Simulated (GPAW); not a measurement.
# Geometry or basis: what sets the conductance of ethane-1,2-diamine between two Cu chains

How well does ethane-1,2-diamine between two Cu chains conduct once its atoms have relaxed, and how much do cheaper levels lose?

Program: GPAW 26.7.0. Level of theory: GPAW LCAO, PAW setups; relaxation of the junction within the symmetry of its start, lead ends held, in the first sound run; inputs show where later runs differ. Results are calculated unless marked as measured.

### 1. The starting structure

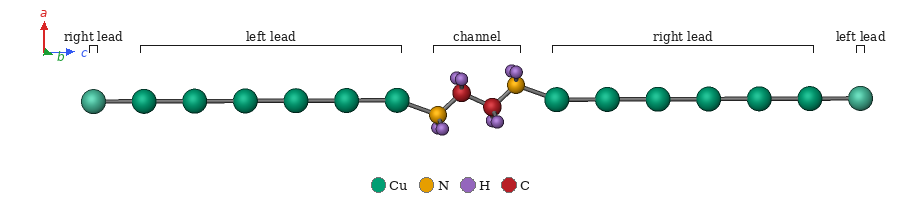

Start, viewed from the side, with the c axis across the page; copper teal, nitrogen orange, hydrogen purple, carbon red. Some periodic images of atoms are drawn too.

The cell holds 24 atoms: 12 Cu, 2 N, 8 H and 2 C. Cell: a = 9.048 Å, b = 9.000 Å, c = 32.554 Å, α = 90.0°, β = 90.0°, γ = 90.0°. Regions: left lead, 6 atoms (6 Cu); channel, 12 atoms (2 N, 8 H and 2 C); right lead, 6 atoms (6 Cu). Vacuum lies along a and b. The structure is stacked along c, and the current runs across the ab planes.

### 2. Relaxation

Transmission follows bond lengths closely, so the atoms between the held lead ends are relaxed first, within whatever symmetry the start has.

Contents of run.py:

```python
import json
from ase import Atoms
from ase.constraints import FixAtoms
from ase.optimize import BFGS
from gpaw import GPAW, FermiDirac

device = Atoms(
    ['Cu', 'Cu', 'Cu', 'Cu', 'Cu', 'Cu', 'N', 'H', 'H', 'H', 'H', 'C', 'C', 'H', 'H', 'H', 'H', 'N', 'Cu', 'Cu', 'Cu', 'Cu', 'Cu', 'Cu'],
    positions=[
        [4.52380, 4.50000, 1.15000],
        [4.52380, 4.50000, 3.45000],
        [4.52380, 4.50000, 5.75000],
        [4.52380, 4.50000, 8.05000],
        [4.52380, 4.50000, 10.35000],
        [4.52380, 4.50000, 12.65000],
        [3.85750, 4.50000, 14.50390],
        [3.25000, 5.31360, 14.59976],
        [3.25001, 3.68639, 14.59977],
        [5.48831, 5.38160, 15.46361],
        [5.48831, 3.61841, 15.46362],
        [4.84759, 4.50001, 15.57855],
        [4.20002, 4.50002, 16.97544],
        [3.55931, 5.38162, 17.09038],
        [3.55929, 3.61843, 17.09038],
        [5.79759, 3.68640, 17.95423],
        [5.79760, 5.31361, 17.95424],
        [5.19011, 4.50001, 18.05010],
        [4.52380, 4.50000, 19.90399],
        [4.52380, 4.50000, 22.20399],
        [4.52380, 4.50000, 24.50399],
        [4.52380, 4.50000, 26.80399],
        [4.52380, 4.50000, 29.10399],
        [4.52380, 4.50000, 31.40399]],
    cell=[[9.0476, 0.0, 0.0], [0.0, 9.0, 0.0], [0.0, 0.0, 32.55399]],
    pbc=True)

device.set_constraint(FixAtoms([0, 1, 2, 3, 4, 19, 20, 21, 22, 23]))
device.calc = GPAW(mode='lcao', basis='dzp', xc='PBE', h=0.18,
                   kpts={'size': (1, 1, 3), 'gamma': True},
                   symmetry={'tolerance': 1e-3, 'extra_ids': [1, 1, 1, 1, 1, 0, 0, 0, 0, 0, 0, 0, 0, 0, 0, 0, 0, 0, 0, 1, 1, 1, 1, 1]},
                   occupations=FermiDirac(0.1), maxiter=250,
                   mixer=dict(beta=0.1, nmaxold=8, weight=100.0),
                   convergence=dict(density=0.0001), txt='relax.txt')
path = []
opt = BFGS(device, maxstep=0.15)
opt.attach(lambda: path.append((device.get_potential_energy(), device.positions.tolist(), device.get_forces().tolist())))
relaxed = bool(opt.run(fmax=0.05, steps=50))
json.dump(dict(relaxed=relaxed, path=path, positions=device.positions.tolist(), moments=device.get_magnetic_moments().tolist(),
               forces=device.get_forces(apply_constraint=False).tolist()), open('result.json', 'w'))
```

On the command line:

```bash
> OMP_NUM_THREADS=1 OPENBLAS_NUM_THREADS=1 python run.py
```

The program printed:

```text
Step          Energy          fmax
BFGS:    0      -76.830718        0.927817
BFGS:    1      -76.890811        0.461422
BFGS:    2      -76.909765        0.353995
BFGS:    3      -76.923227        0.203576
BFGS:    4      -76.926230        0.166496
BFGS:    5      -76.930183        0.159325
BFGS:    6      -76.933071        0.180942
BFGS:    7      -76.937297        0.212908
BFGS:    8      -76.940059        0.192281
BFGS:    9      -76.943828        0.148276
BFGS:   10      -76.949105        0.254754
BFGS:   11      -76.953260        0.268562
BFGS:   12      -76.957666        0.171693
BFGS:   13      -76.960831        0.110679
BFGS:   14      -76.962581        0.111479
BFGS:   15      -76.964417        0.378935
[...]
BFGS:   27      -77.047972        0.080173
BFGS:   28      -77.049518        0.094156
BFGS:   29      -77.049801        0.076960
BFGS:   30      -77.050899        0.082908
BFGS:   31      -77.052247        0.074503
BFGS:   32      -77.053717        0.058991
BFGS:   33      -77.054964        0.059078
BFGS:   34      -77.055769        0.036718
```

Wall time 16 min (1 thread of Arm Neoverse V1, shared host); peak memory 1.4 GiB.

The steps of the relaxation (22 of 35):

| step | energy less that of the first step (eV) | largest force (eV/Å) |
| --- | --- | --- |
| 1 | 0.0000 | 0.9278 |
| 3 | -0.0790 | 0.3540 |
| 4 | -0.0924 | 0.2036 |
| 6 | -0.0991 | 0.1593 |
| 7 | -0.1018 | 0.1809 |
| 9 | -0.1083 | 0.1923 |
| 11 | -0.1173 | 0.2548 |
| 12 | -0.1217 | 0.2686 |
| 14 | -0.1291 | 0.1107 |
| 16 | -0.1322 | 0.3789 |
| 17 | -0.1364 | 0.2654 |
| 19 | -0.1574 | 0.5367 |
| 20 | -0.1649 | 0.3495 |
| 22 | -0.1883 | 0.2086 |
| 24 | -0.2052 | 0.1365 |
| 25 | -0.2088 | 0.0972 |
| 27 | -0.2232 | 0.1045 |
| 29 | -0.2268 | 0.0942 |
| 30 | -0.2274 | 0.0770 |
| 32 | -0.2286 | 0.0745 |
| 33 | -0.2288 | 0.0590 |
| 35 | -0.2306 | 0.0367 |

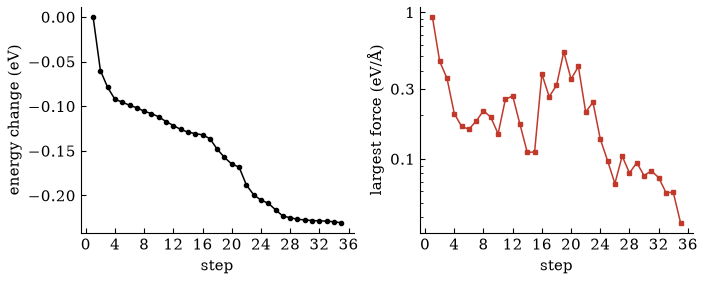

Energy and largest force along the relaxation.

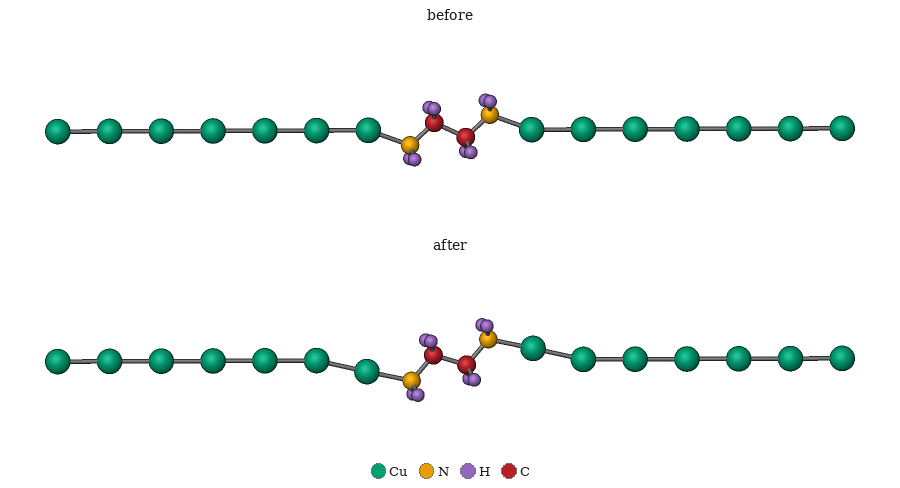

The structure before and after the relaxation, drawn at the same scale.

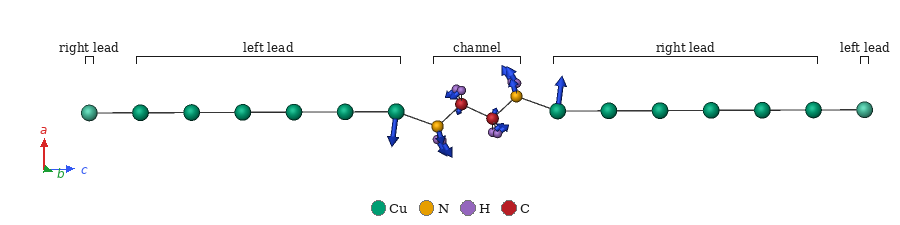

Displacements in the relaxation, exaggerated; the longest in the cell stands for 0.50 Å. Some periodic images of atoms are drawn too.

The atoms that moved most (Å):

| atom | dx | dy | dz | length |
| --- | --- | --- | --- | --- |
| Cu6 | -0.497 | 0.000 | -0.063 | 0.501 |
| Cu19 | 0.497 | 0.000 | 0.063 | 0.501 |
| H9 | -0.242 | -0.014 | 0.145 | 0.283 |
| H8 | -0.242 | 0.014 | 0.145 | 0.283 |
| H17 | 0.242 | 0.014 | -0.145 | 0.282 |
| H16 | 0.242 | -0.014 | -0.145 | 0.282 |
| N18 | 0.243 | 0.000 | -0.069 | 0.253 |
| N7 | -0.243 | 0.000 | 0.069 | 0.253 |

The relaxation lowered the energy of the cell by 0.231 eV (energies extrapolated to zero smearing; the optimiser's log prints free energies). The largest force left on a free atom is 0.037 eV/Å.

### 3. Double-zeta polarised basis

Localised orbitals split the wire into layers that couple to their neighbours alone, which is what the Green's function method needs; double zeta with polarisation is the usual level for numbers.

This step: GPAW LCAO, PAW setups; Landauer transmission from Green's functions with principal layers (ASE), zero bias (GPAW 26.7.0).

Contents of run.py:

```python
import json
import numpy as np
from ase import Atoms
from ase.transport.calculators import TransportCalculator
from gpaw import GPAW, FermiDirac
from gpaw.lcao.tools import get_lcao_hamiltonian
from scipy.linalg import eigh

# The junction with lead layers at both ends, along the third cell vector
device = Atoms(
    ['Cu', 'Cu', 'Cu', 'Cu', 'Cu', 'Cu', 'N', 'H', 'H', 'H', 'H', 'C', 'C', 'H', 'H', 'H', 'H', 'N', 'Cu', 'Cu', 'Cu', 'Cu', 'Cu', 'Cu'],
    positions=[
        [4.52380, 4.50000, 1.15000],
        [4.52380, 4.50000, 3.45000],
        [4.52380, 4.50000, 5.75000],
        [4.52380, 4.50000, 8.05000],
        [4.52380, 4.50000, 10.35000],
        [4.02698, 4.50000, 12.58663],
        [3.61400, 4.50000, 14.57250],
        [3.00816, 5.32802, 14.74505],
        [3.00817, 3.67197, 14.74506],
        [5.37414, 5.39165, 15.31519],
        [5.37414, 3.60836, 15.31520],
        [4.74231, 4.50001, 15.53916],
        [4.30530, 4.50002, 17.01483],
        [3.67348, 5.39167, 17.23880],
        [3.67346, 3.60838, 17.23880],
        [6.03943, 3.67198, 17.80894],
        [6.03944, 5.32803, 17.80895],
        [5.43361, 4.50001, 17.98150],
        [5.02062, 4.50000, 19.96736],
        [4.52380, 4.50000, 22.20399],
        [4.52380, 4.50000, 24.50399],
        [4.52380, 4.50000, 26.80399],
        [4.52380, 4.50000, 29.10399],
        [4.52380, 4.50000, 31.40399]],
    cell=[[9.0476, 0.0, 0.0], [0.0, 9.0, 0.0], [0.0, 0.0, 32.55399]],
    pbc=True)

# One principal layer of the lead: the first 3 atoms of the device
lead = Atoms(
    ['Cu', 'Cu', 'Cu'],
    positions=[
        [4.52380, 4.50000, 1.15000],
        [4.52380, 4.50000, 3.45000],
        [4.52380, 4.50000, 5.75000]],
    cell=[[9.0476, 0.0, 0.0], [0.0, 9.0, 0.0], [0.0, 0.0, 6.9]],
    pbc=True)

settings = dict(mode='lcao', basis='dzp', xc='PBE', h=0.18,
                occupations=FermiDirac(0.1), maxiter=250,
                mixer=dict(beta=0.1, nmaxold=8, weight=100.0),
                convergence=dict(density=0.0001))
energies = np.arange(-2, 2 + 1e-9, 0.025)
eta = 0.0001
n1, n2 = 1, 1
# k and -k transmit alike, so half of the mesh across the current serves
mesh = [(i, j) for i in range(n1) for j in range(n2) if (i, j) <= (-i % n1, -j % n2)]
weights = np.array([1 if (i, j) == (-i % n1, -j % n2) else 2 for i, j in mesh]) / (n1 * n2)


def ground_state(atoms, size, txt):
    atoms.calc = GPAW(kpts={'size': size, 'gamma': True}, symmetry={'tolerance': 1e-3}, txt=txt, **settings)
    atoms.get_potential_energy()
    return atoms.calc.get_fermi_level()


def blocks(atoms, fermi, points, nz, cells):
    """H - E_F S and S between cell 0 and the cells above it, at each point across the current."""
    kz = np.arange(nz) / nz
    calc = atoms.calc.fixed_density(kpts=[(*k, z) for k in points for z in kz], symmetry='off', txt=None)
    H, S = get_lcao_hamiltonian(calc)
    H = (H - fermi * S).reshape(len(H), len(points), nz, *S.shape[1:])
    S = S.reshape(H.shape[1:])
    phases = [np.exp(-2j * np.pi * kz * R) / nz for R in cells]
    return [(np.einsum('skzij,z->ksij', H, p), np.einsum('kzij,z->kij', S, p)) for p in phases]


def pair(a, b):
    return np.block([[a, b], [b.T.conj(), a]])


def count_channels(h, s, cells, nk=240):
    """Half the number of times that the lead's bands cross each energy, unfolded to its shortest repeat."""
    b = len(h) // cells
    bands = []
    for k in (np.arange(nk + 1) + 0.5) / nk:
        hk, sk = h[:b, :b].copy(), s[:b, :b].copy()
        for R in range(1, cells):
            phase, block = np.exp(2j * np.pi * k * R), slice(R * b, (R + 1) * b)
            hk += h[:b, block] * phase + (h[:b, block] * phase).T.conj()
            sk += s[:b, block] * phase + (s[:b, block] * phase).T.conj()
        w, u = eigh(sk)
        x = u[:, w > 1e-5] / w[w > 1e-5]**0.5  # drop near-dependent combinations
        bands.append(np.r_[eigh(x.T.conj() @ hk @ x, eigvals_only=True), [1e9] * (w <= 1e-5).sum()])
    below = np.array(bands)[:, :, None] < energies
    return (below[1:] != below[:-1]).sum((0, 1)) / 2


fermi_lead = ground_state(lead, (1, 1, 16), 'lead.txt')
fermi_device = ground_state(device, (1, 1, 3), 'device.txt')
T, channels, eigen, tail, misfit, shifts = [], [], [], 0.0, 0.0, []
for first in range(0, len(mesh), 192):
    points = [(i / n1, j / n2) for i, j in mesh[first:first + 192]]
    (H0k, S0k), (H1k, S1k), (H2k, _) = blocks(lead, fermi_lead, points, 5, range(3))
    [(Hk, Sk)] = blocks(device, fermi_device, points, 2, [0])
    tail = max(tail, abs(H2k).max())
    for H0, S0, H1, S1, H, S in zip(H0k, S0k, H1k, S1k, Hk, Sk):
        n = len(S0)
        # Shift the lead onto the potential of the device's first layer
        shift = ((H[:, 0, 0] - H0[:, 0, 0]) / S0[0, 0]).real.mean()
        shifts.append(shift)
        misfit = max(misfit, abs(H[:, :n, :n] - H0 - shift * S0).max())
        Tk, Ck, Ek = [], [], []
        for s in range(len(H)):
            t = s % len(H0)  # a lead without moments serves both spins
            h1, s1 = pair(H0[t] + shift * S0, H1[t] + shift * S1), pair(S0, S1)
            leads = dict(h1=h1, s1=s1, energies=energies, eta=eta, eta1=eta, eta2=eta)
            calc = TransportCalculator(h=H[s], s=S, eigenchannels=3, **leads)
            Tk.append(calc.get_transmission())
            Ek.append(np.sort(calc.eigenchannels_ne, axis=0)[::-1])
            Ck.append(count_channels(h1, s1, 6))
        T.append(Tk)
        channels.append(Ck)
        eigen.append(Ek)
T, channels = np.array(T), np.array(channels)
mean, open_channels = np.einsum('kse,k->se', T, weights), np.einsum('kse,k->se', channels, weights)

print(f'basis functions: device {len(S)}, principal layer {n}')
print(f'Fermi level: lead {fermi_lead:.4f} eV, device {fermi_device:.4f} eV; lead shifted by {np.mean(shifts):.4f} eV')
print(f'largest coupling past the next layer {tail:.2e} eV, largest misfit of the first layer {misfit:.3f} eV')
print('  E-E_F (eV)   ' + 'T (one spin)  channels')
for e, t, c in zip(energies, mean.T, open_channels.T):
    print(f'{e:10.3f}  ', *[f'{x:11.4e}' for x in t], *[f'{x:9.4f}' for x in c])

kT = 8.617333e-5 * 300
fine = np.linspace(energies[0], energies[-1], 4001)
both = np.exp(np.interp(fine, energies, np.log(np.maximum(mean.sum(0) * 2 / len(mean), 1e-30))))
fermi = lambda mu: 1 / (1 + np.exp(np.clip((fine - mu) / kT, -200, 200)))
slope = fermi(0) * (1 - fermi(0)) / kT
G = np.trapezoid(both * slope, fine) / 2
seebeck = -np.trapezoid(both * slope * fine, fine) / (2 * G * 300) * 1e6
print(f'conductance at 300 K: {G:.5g} G0 a cell; thermopower {seebeck:.4g} uV/K')
bias = [0.1, 0.2, 0.5, 1.0, 1.5, 2.0]
current = [38.74 * np.trapezoid(both * (fermi(V / 2) - fermi(-V / 2)), fine) for V in bias]
for V, I in zip(bias, current):
    print(f'current from the zero-bias T(E) at {V} V: {I:.5g} uA')
zero = abs(energies).argmin()
json.dump(dict(energies=energies.tolist(), T=mean.tolist(), channels=open_channels.tolist(), G=G, seebeck=seebeck,
               bias=bias, current=current, tail=tail, misfit=misfit, shift=np.mean(shifts), n_device=len(S), n_lead=n,
               fermi=[fermi_lead, fermi_device], energy=device.get_potential_energy(),
               moments=device.get_magnetic_moments().tolist(), mesh=mesh, weights=weights.tolist(),
               T_k=T[:, :, zero].tolist(), eigen=np.array(eigen[0]).tolist()), open('result.json', 'w'))
```

The program printed:

```text
basis functions: device 272, principal layer 45
Fermi level: lead -3.6865 eV, device -2.8526 eV; lead shifted by 0.0016 eV
largest coupling past the next layer 4.59e-05 eV, largest misfit of the first layer 0.027 eV
  E-E_F (eV)   T (one spin)  [channel counts left out]
    -2.000    1.0286e-02
    -1.975    1.0681e-02
    -1.950    1.1085e-02
    -1.925    1.1480e-02
    -1.900    1.1836e-02
    -1.875    1.2091e-02
    -1.850    1.2105e-02
    -1.825    1.1534e-02
    -1.800    9.3657e-03
    -1.775    2.0906e-03
    -1.750    2.3236e-01
    -1.725    7.0337e-02
    -1.700    7.3123e-02
    -1.675    7.8669e-02
    -1.650    8.8815e-02
    -1.625    1.0590e-01
[...]
1.825    7.1828e-02
     1.850    7.6635e-02
     1.875    8.1917e-02
     1.900    8.7732e-02
     1.925    9.4145e-02
     1.950    1.0123e-01
     1.975    1.0907e-01
     2.000    1.1777e-01
conductance at 300 K: 0.0090302 G0 a cell; thermopower -10.08 uV/K
current from the zero-bias T(E) at 0.1 V: 0.069761 uA
current from the zero-bias T(E) at 0.2 V: 0.13839 uA
current from the zero-bias T(E) at 0.5 V: 0.35687 uA
current from the zero-bias T(E) at 1.0 V: 0.82647 uA
current from the zero-bias T(E) at 1.5 V: 1.4013 uA
current from the zero-bias T(E) at 2.0 V: 2.0632 uA
```

It took 80 s on 1 thread; peak memory 1.5 GiB.

Numbers from this step:

```yaml
conductance: 0.009030 G₀
largest_coupling_past_the_next_principal_layer: 4.59e-5 eV
largest_misfit_of_the_first_principal_layer: 0.02739 eV
shift_that_aligns_the_lead: 0.001600 eV
basis_functions_of_the_junction: 272
basis_functions_of_a_principal_layer: 45
transmission_at_the_fermi_level_one_spin: 0.009101
```

One spin. Table of transmission, zone mean by energy, zero at the Fermi level:

| energy (eV) | transmission, zone mean |
| --- | --- |
| -2.0000 | 0.0103 |
| -1.7500 | 0.232 |
| -1.5000 | 0.559 |
| -1.2500 | 0.0231 |
| -1.0000 | 0.0177 |
| -0.7500 | 0.0165 |
| -0.5000 | 0.0112 |
| -0.2500 | 0.0105 |
| 0.0000 | 0.00910 |
| 0.2500 | 0.0113 |
| 0.5000 | 0.0132 |
| 0.7500 | 0.0155 |
| 1.0000 | 0.0188 |
| 1.2500 | 0.0247 |
| 1.5000 | 0.0360 |
| 1.7500 | 0.0598 |
| 2.0000 | 0.118 |

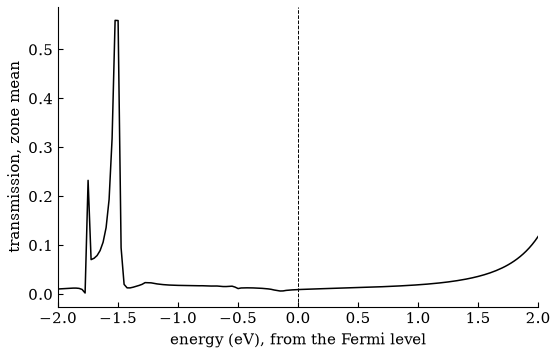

Transmission, zone mean, plotted against energy.

Not self-consistent under bias; the bias window is split evenly. Table of current through one cell, from the zero-bias transmission by bias:

| bias (V) | current through one cell, from the zero-bias transmission (μA) |
| --- | --- |
| 0.100 | 0.0698 |
| 0.200 | 0.138 |
| 0.500 | 0.357 |
| 1.000 | 0.826 |
| 1.500 | 1.40 |
| 2.000 | 2.06 |

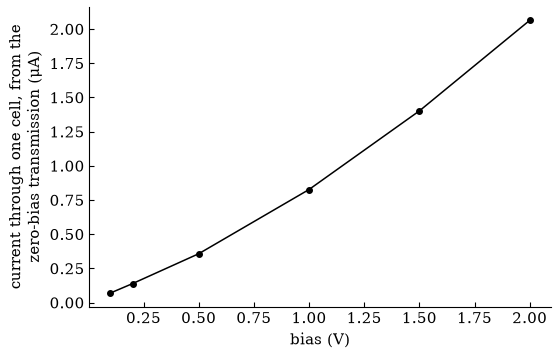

Current through one cell, from the zero-bias transmission against bias.

The transmission of the three most open eigenchannels by energy, zero at the Fermi level:

| energy (eV) | channel 1 | channel 2 | channel 3 |
| --- | --- | --- | --- |
| -2.000 | 0.0103 | 0 | 0 |
| -1.500 | 0.558 | 6.3e-4 | 3.5e-5 |
| -1.000 | 0.0171 | 4.3e-4 | 1.5e-4 |
| -0.500 | 0.0108 | 2.5e-4 | 9.6e-5 |
| 0.000 | 0.00910 | 0 | 0 |
| 0.500 | 0.0132 | 0 | 0 |
| 1.000 | 0.0188 | 0 | 0 |
| 1.500 | 0.0360 | 0 | 0 |
| 2.000 | 0.118 | 0 | 0 |

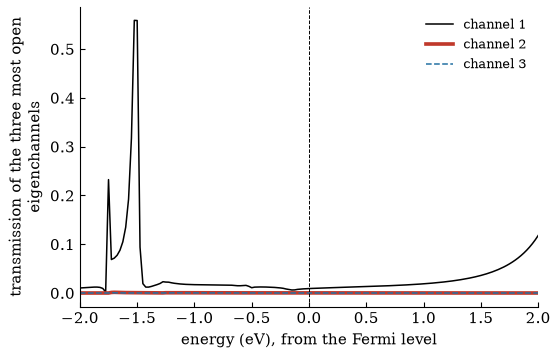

Transmission of the three most open eigenchannels, plotted against energy.

Couplings past the next layer reach 4.6e-5 eV, small enough to drop; the matrix elements of the cell's first layer differ from the bulk lead's by up to 0.027 eV. That layer keeps its own values in the calculation, and only beyond it is the lead taken as perfect. The Fermi levels of lead and junction count from different zeros of potential, one for each periodic cell; with both set to zero, the small remaining shift is what aligns them. By hand: G = 0.009030 × 77.48 μS = 0.700 μS, a resistance of 1429 kΩ; at 0.1 V a linear junction would pass 0.0700 μA, and the integral over the bias window gives 0.0698 μA.

(Continued in part 2 of 3.)

[Logs are printed without paths, hosts, clocks, repeated set-up lines and the standing remarks that a program may print on its own settings, such as how far it seeks lower states.]

[Hosts, paths, dates, database ids (printed as entryN), source tags and the programs' standing remarks are cut or masked in the printed files.]
